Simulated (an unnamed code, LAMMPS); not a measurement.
# Zn23Cd16S39 with crystalline order left by the classical run (78 atoms): a short ab initio trajectory, part 2 of 3

How do the atoms of Zn23Cd16S39 with crystalline order left by the classical run (78 atoms) move, and what local order do they keep?

unnamed code; Kohn-Sham DFT, LDA, PAW (set soft_2), plane waves.

The cell: 23 Zn, 16 Cd and 39 S. The quench rate of 5 K/ps is many orders above laboratory rates. The network of bonds at the start is that of the classical potential that made the cell. Only the Γ point is sampled, in a cell whose shortest periodic width is 12 Å.

So far: The structure; Making the structure; Dynamics started at 300 K.

### Step 3. Dynamics started at 300 K (continued)

Rows from the run:

```
time (fs)  T (K)  potential (meV/atom)  conserved (meV/atom)
      0.0    300                   0.0                  0.00
      6.0    314                  -1.8                  0.00
     14.0    371                  -9.2                 -0.01
     20.0    431                 -17.0                 -0.03
     28.0    508                 -27.3                 -0.04
     34.0    550                 -33.4                 -0.04
     42.0    575                 -38.5                 -0.05
     48.0    567                 -39.4                 -0.06
     56.0    521                 -36.5                 -0.04
     62.0    491                 -34.8                 -0.01
     70.0    505                 -39.1                 -0.03
     76.0    539                 -45.4                 -0.05
     84.0    578                 -53.0                 -0.06
     90.0    594                 -57.0                 -0.06
     98.0    601                 -60.7                 -0.05
    104.0    602                 -63.0                 -0.05
```

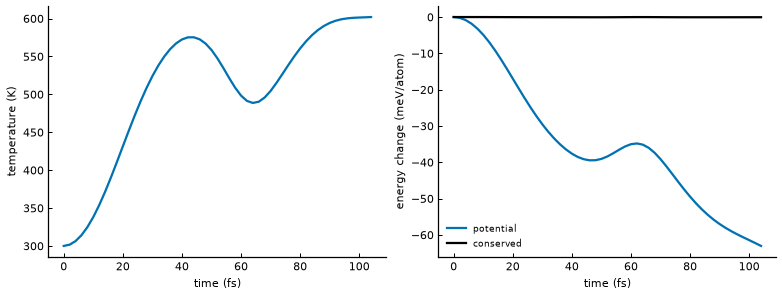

Temperature and energies against time.

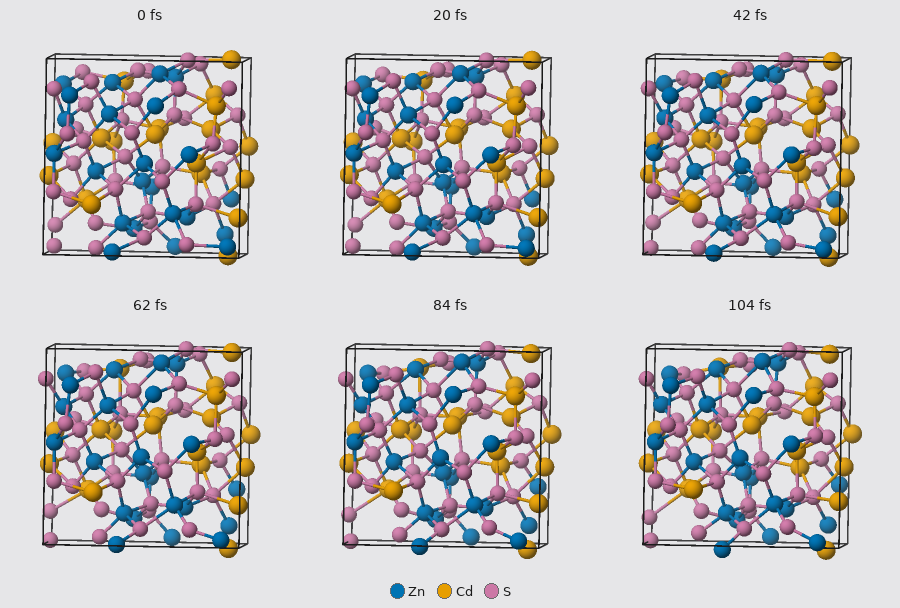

6 frames of the run. Bonds to atoms that aren't drawn are left out.

Mean square displacement from the first frame to the last: Zn 0.17 Å², Cd 0.066 Å², S 0.11 Å².

Table of mean square displacement by time lag:

```
time lag (fs)  Cd (Å²)   S (Å²)  Zn (Å²)
          2.0   3.8e-5   1.4e-4   9.5e-5
          8.0   6.1e-4  0.00231  0.00153
         12.0  0.00136  0.00517  0.00344
         18.0  0.00303   0.0114  0.00770
         24.0  0.00531   0.0196   0.0136
         28.0  0.00715   0.0259   0.0183
         34.0   0.0104   0.0362   0.0265
         40.0   0.0141   0.0469   0.0360
         44.0   0.0168   0.0540   0.0429
         52.0   0.0226   0.0675   0.0579
```

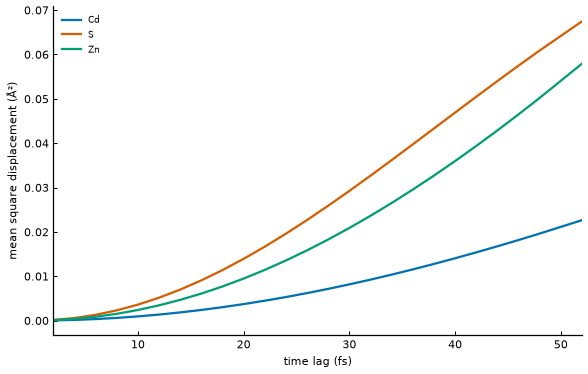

Mean square displacement, plotted against time lag.

Over the second half of 104 fs the temperature averages 552 K, rising from about 517 to 601 K (means over the first and last quarter of that half). The conserved energy stays within 0.060 meV/atom, peak to peak. From first frame to last Zn has the largest mean square displacement, 0.17 Å² at the end; the farthest move is 0.97 Å. The mean temperature of 552 K lies well off the 300 K of the input, so the thermostat hasn't yet brought the run to equilibrium. The count of bonds goes from 144 in the first frame to 143 in the last, by one set of cutoffs: 1 pairs passed out of them and 0 came within. The run spans 0.10 ps, too short for its means to be equilibrium values.

### Step 4. Distances and neighbours late in the run

The g(r) is a mean over the second half; what follows it is taken at the last frame.

Density 4.14 g/cm³, 23.43 Å³ an atom.

Mean of 15 frames. g(r), total and by pair (bins of 0.2 Å):

```
r (Å)  total   S-S  S-Zn  S-Cd  Zn-Zn  Zn-Cd  Cd-Cd
 2.00   0.08  0.00  0.27  0.00   0.00   0.00   0.00
 2.20   1.71  0.00  5.54  0.36   0.00   0.00   0.00
 2.40   2.64  0.00  5.76  4.58   0.00   0.00   0.00
 2.60   1.22  0.00  1.18  4.24   0.00   0.00   0.00
 2.80   0.26  0.02  0.20  0.95   0.00   0.00   0.00
 3.00   0.05  0.01  0.00  0.12   0.24   0.00   0.00
 3.20   0.10  0.14  0.00  0.06   0.37   0.04   0.37
 3.40   0.36  0.79  0.03  0.04   0.76   0.33   0.98
 3.60   0.85  1.89  0.15  0.00   2.11   0.95   0.86
 3.80   1.88  3.42  0.25  0.20   4.30   3.25   3.34
 4.00   2.20  3.51  0.79  0.62   3.71   3.72   4.47
 4.20   1.61  2.17  0.92  1.15   1.77   2.26   3.21
 4.40   1.23  0.88  1.79  1.52   0.59   0.77   0.71
 4.60   1.09  0.25  1.83  2.17   0.00   0.27   0.27
 4.80   0.81  0.16  1.44  1.47   0.08   0.23   0.13
 5.00   0.66  0.35  0.88  1.09   0.37   0.33   0.52
 5.20   0.62  0.34  0.70  1.01   0.51   0.47   0.56
 5.40   0.74  0.64  0.76  0.75   0.75   0.86   0.90
 5.60   0.87  0.74  1.27  0.82   0.45   0.67   0.51
 5.80   1.07  0.66  1.61  1.24   0.74   0.91   0.08
 6.00   1.10  0.82  1.38  1.33   0.58   1.10   0.73
```

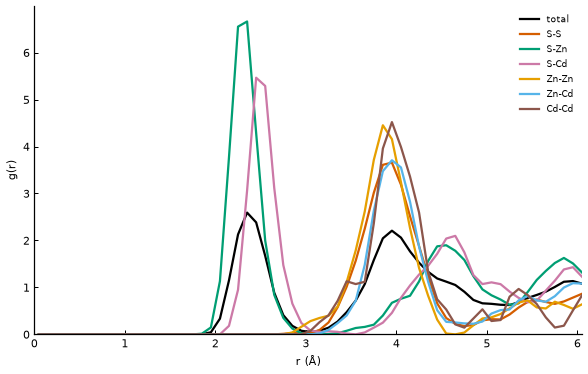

Pair distribution functions, lightly smoothed.

Bonds by pair of elements; cutoffs follow the first minimum of g(r), held within bounds set by covalent radii, and pairs that aren't listed don't count as bonded:

```
pair A-B  cutoff (Å)  bonds  mean length (Å)  spread (Å)  shortest (Å)  B about A  A about B
    S-Zn        3.02     87             2.34       0.134          2.10       2.23       3.78
    S-Cd        3.12     56             2.53       0.124          2.31       1.44        3.5
```

How many atoms have how many bonded neighbours:

```
element  mean  2  3   4
     Cd   3.5  0  8   8
      S  3.67  2  9  28
     Zn  3.78  0  5  18
```

Bond angles, per cent of each kind in bins of 5°:

```
angle (°)  S-Zn-S  Cd-S-Zn  Zn-S-Zn  S-Cd-S  Cd-S-Cd
    80–85     0.0      0.0      0.0     1.4      2.8
    85–90     2.4      1.1      2.7     2.8      0.0
    90–95     4.1      3.5      4.0     2.8      2.8
   95–100     7.3      5.8      4.0     9.7      8.3
  100–105    17.1     20.7     10.8    13.9     22.2
  105–110    13.0     21.8     23.0    16.7     36.1
  110–115    23.6     27.6     20.3    30.6     16.7
  115–120    17.1      8.1     13.5     8.3      8.3
  120–125     9.8      5.8     13.5     6.9      2.8
  125–130     4.9      4.6      5.4     5.6      0.0
  130–135     0.8      1.1      0.0     0.0      0.0
  135–140     0.0      0.0      0.0     1.4      0.0
  140–145     0.0      0.0      1.4     0.0      0.0
  145–150     0.0      0.0      1.4     0.0      0.0
```

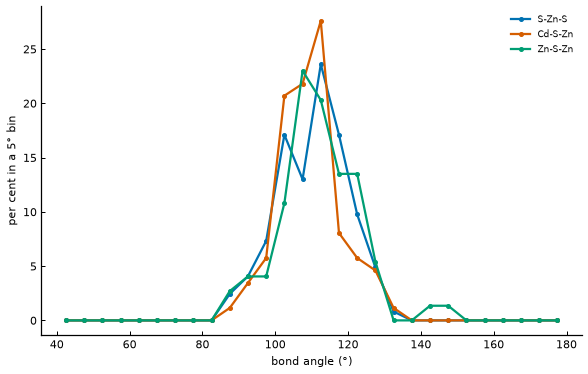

Distributions of the most common bond angles.

Bond angles (no mean is given where the spread exceeds 20°):

```
  angle  count  mean (°)  spread (°)
 S-Zn-S    123       110         9.3
Cd-S-Zn     87       110         8.3
Zn-S-Zn     74       112        10.7
 S-Cd-S     72       110         9.9
Cd-S-Cd     36       106         7.1
```

Bond length by coordination (bonds to H left out):

```
element  coordination  atoms  mean bond length (Å)
     Cd             3      8                  2.52
     Cd             4      8                  2.53
      S             2      2                  2.37
      S             3      9                  2.29
      S             4     28                  2.45
     Zn             3      5                  2.29
     Zn             4     18                  2.35
```

Rings of the network by King's shortest-path rule, up to 12 atoms, one path for each pair of neighbours; H, halogens, alkali and alkaline-earth atoms are left out, and the last column divides by all other atoms, bonded or not:

```
ring size (atoms)  rings  per network atom
                6     97              1.24
                8     14             0.179
               10      6             0.077
```

For some of the pairs, g(r) has its first main peak near 3.9 Å (S-S), 2.3 Å (S-Zn), 2.5 Å (S-Cd), 3.9 Å (Zn-Zn) and 3.9 Å (Zn-Cd). Counting bonds as in the table, 50 % of Cd atoms have 3 and as many 4, 72 % of S atoms have 4 and 78 % of Zn atoms have 4 bonded neighbours. The S-Zn-S angle averages 110° with a spread of 9°. Rings of 6 atoms are the most common (83 % of those counted); sizes run from 6 to 10.

Wall times in the study that this comes from, which may hold more runs than are used here (Zn23Cd16S39, 78 atoms), on shared hosts:

| program | run | level | k-mesh | cutoff | hardware | wall time |
| --- | --- | --- | --- | --- | --- | --- |
| unnamed code | dynamics of 52 steps | LDA | 1×1×1 | 420 eV | 4 threads of AMD EPYC 9R45 (Zen 5) | 4.8 min |
| unnamed code | SCF and DOS | LDA | 1×1×1 | 420 eV | 4 threads of AMD EPYC 9R45 (Zen 5) | 14 s |

(Part 2 of 3 ends here.)

[Logs are printed without paths, hosts, clocks, repeated set-up lines and the standing remarks that a program may print on its own settings, such as how far it seeks lower states.]

[Hosts, paths, dates, database ids (printed as entryN), source tags and the programs' standing remarks are cut or masked in the printed files.]
